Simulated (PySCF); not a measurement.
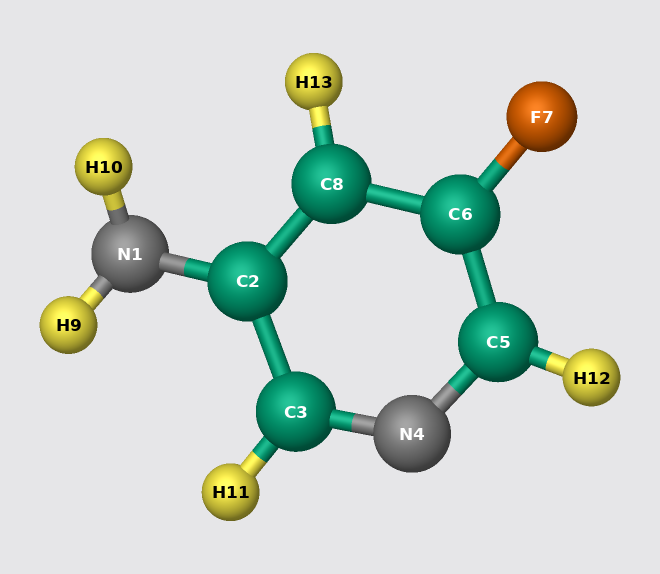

Every bond is drawn as one stick. Geometry: a distorted geometry made from a computed GFN2-xTB structure, not a minimum. Computed with PBE0/pcSseg-1 (PySCF 2.14.0).

Question: Which bond has the highest Mayer bond order?

Answer: C3–N4, 1.57, at a length of 1.286 Å.

List the Mayer bond orders of N1–C2, N1–H9, N1–H10, C2–C3, C2–C8, C3–N4, C3–H11, N4–C5, C5–C6, C5–H12, C6–F7, C6–C8, C8–H13.

```
  bond  Mayer order  length (Å)
 N1–C2         1.12       1.379
 N1–H9         0.94       1.004
N1–H10         0.94       1.028
 C2–C3         1.24       1.446
 C2–C8         1.37       1.365
 C3–N4         1.57       1.286
C3–H11         0.96       1.091
 N4–C5         1.42       1.312
 C5–C6         1.38       1.385
C5–H12         0.96       1.084
 C6–F7         0.91       1.366
 C6–C8         1.41       1.405
C8–H13         0.95       1.092
```

Time and hardware: the PBE0/pcSseg-1 NMR shielding run behind this (13 atoms in its input) took 33 s (wall time) on one thread of Arm Neoverse N1, with a peak memory of 0.73 GiB. The host was shared with other jobs, which can slow a run.
